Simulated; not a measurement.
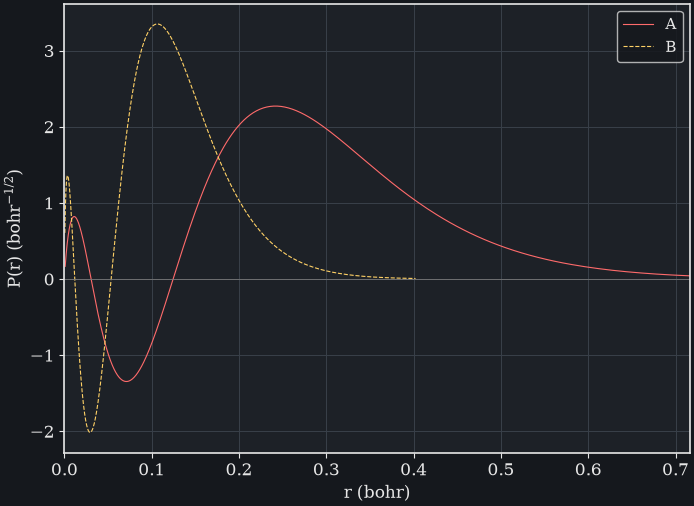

Two nuclei with the same 18 electrons, [Ar], were computed: Ce⁴⁰⁺; Sg⁸⁸⁺. All numbers are computed, not measured: Dirac Kohn-Sham, PBE, spin-unpolarised, spherical densities, finite nucleus (the in-house radial solver).

The plot shows P(r) = r R(r) of the 3s orbital in both runs (large components where relativistic).

**Assign A and B.**

A is Ce⁴⁰⁺ (⟨r⟩ = 0.256 bohr, eigenvalue −3284 eV); B is Sg⁸⁸⁺ (⟨r⟩ = 0.112 bohr, eigenvalue −16.05 keV). The larger nuclear charge pulls the orbital in.

Run times: two timed runs behind this needed 0.04 s of wall time each, on one thread (processor not recorded).
